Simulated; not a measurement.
# C2H8BN: energies of removing a hydrogen from a Python script

Wanted for C2H8BN: energies of removing a hydrogen. SMILES: BCCN.

All numbers are computed with an electronic-structure code through its Python package. Level of theory: CAM-B3LYP/pcseg-2.

**1. The structure**

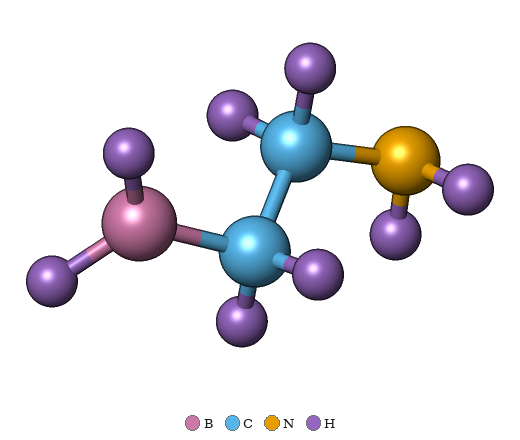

The structure that the script starts from, seen from a chosen angle (boron pink, carbon blue, nitrogen amber, hydrogen purple).

The script holds or builds the structure itself.

**2. The code**

bde.py reads:

```python
"""Cost of removing each kind of hydrogen from C2H8BN, fragments frozen."""

import dft as az


def energy_of(molecule, charge=0, unpaired=0):
    calc = (
        molecule.calculation()
        .basis(gaussian="pcseg-2")
        .functional("cam_b3lyp")
    )
    if charge:
        calc = calc.charge(charge)
    if unpaired:
        calc = calc.spin("collinear", total=unpaired)
    report = calc.run(threads=1).report
    if report["published_state_doubts"]:
        print("  doubts:", report["published_state_doubts"])
    return report["free_energy_ev"]

def without(molecule, index):
    rest = az.Crystal.molecule()
    for i, site in enumerate(molecule.cartesian_sites):
        if i != index:
            rest = rest.atom(site.symbol, site.position_ang)
    return rest


def main() -> None:
    mol = (
        az.Crystal.molecule()
        .atom("B", (-0.8245, 1.6305, -0.171))
        .atom("C", (-0.6515, 0.0967, -0.1356))
        .atom("C", (0.7854, -0.2367, 0.1522))
        .atom("N", (1.1037, -1.6728, 0.2058))
        .atom("H", (-1.2679, 2.1812, -1.1878))
        .atom("H", (-0.6517, 2.3511, 0.7707))
        .atom("H", (-0.9139, -0.3293, -1.1118))
        .atom("H", (-1.2655, -0.3089, 0.6472))
        .atom("H", (1.1184, 0.214, 1.1883))
        .atom("H", (1.4783, 0.1986, -0.5948))
        .atom("H", (0.7388, -2.0935, -0.6899))
        .atom("H", (0.4273, -2.0861, 0.9607))
    )

    whole = energy_of(mol, 0)
    hydrogen = energy_of(az.Crystal.molecule().atom("H", (0, 0, 0)), 0, 1)
    print(f"E(molecule) = {whole:.5f} eV, E(H) = {hydrogen:.5f} eV")
    for index in [5, 7, 9]:
        radical = energy_of(without(mol, index), 0, 1)
        print(f"H{index}: homolysis {96.485332 * (radical + hydrogen - whole):.1f} kJ/mol")


if __name__ == "__main__":
    main()
```

**3. Running it**

On the command line:

```sh
$ python bde.py
```

The program printed:

```text
E(molecule) = -4368.82902 eV, E(H) = -13.57911 eV
H5: homolysis 460.5 kJ/mol
H7: homolysis 450.8 kJ/mol
H9: homolysis 457.4 kJ/mol
```

It took 44 s on 1 thread of Arm Neoverse V1, shared host; peak memory 0.63 GiB.

**4. What the script built**

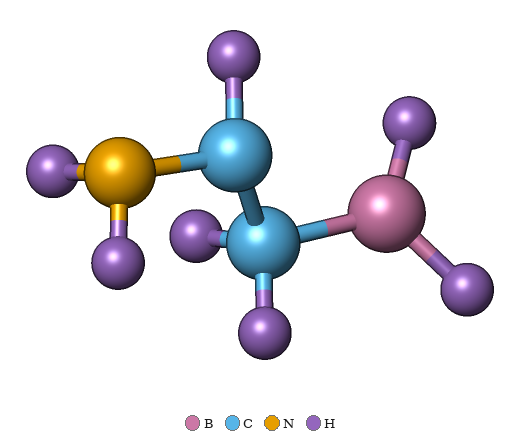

The system of run 5 as the script built it (11 atoms; boron pink, carbon blue, nitrogen amber, hydrogen purple).

Lines on the test bed's own set-up are left out of the output.

**5. The runs side by side**

The 5 runs, in the order started:

| run | system | unpaired or total moment | energy (eV) | <S²> | SCF cycles | CPU time (s) |
| --- | --- | --- | --- | --- | --- | --- |
| 1 | C2H8BN | not set | -4368.8290 | 0.00 | 17 | 6.7 |
| 2 | H | 1 | -13.5791 | 0.75 | 10 | 0.09 |
| 3 | C2H7BN | 1 | -4350.4767 | 0.75 | 21 | 13 |
| 4 | C2H7BN | 1 | -4350.5781 | 0.76 | 22 | 13 |
| 5 | C2H7BN | 1 | -4350.5095 | 0.75 | 18 | 11 |

Totals carry meaning only in balanced differences at one level of theory.

**6. Results**

```
                                              quantity                              value
weakest bond to hydrogen among those tried (homolysis)  H7 (counted from 0), 450.8 kJ/mol
                                         runs compared                                  5
```

In words: Atoms are numbered as in the script, from 0. The fragments aren't relaxed and zero-point energy is left out, so these aren't bond dissociation enthalpies. All 5 runs converged, in 10 to 22 cycles. The geometry is a force-field or estimated start, not a minimum of this method, and the basis set is short of its limit. All parts are taken at fixed geometry, without zero-point energy.
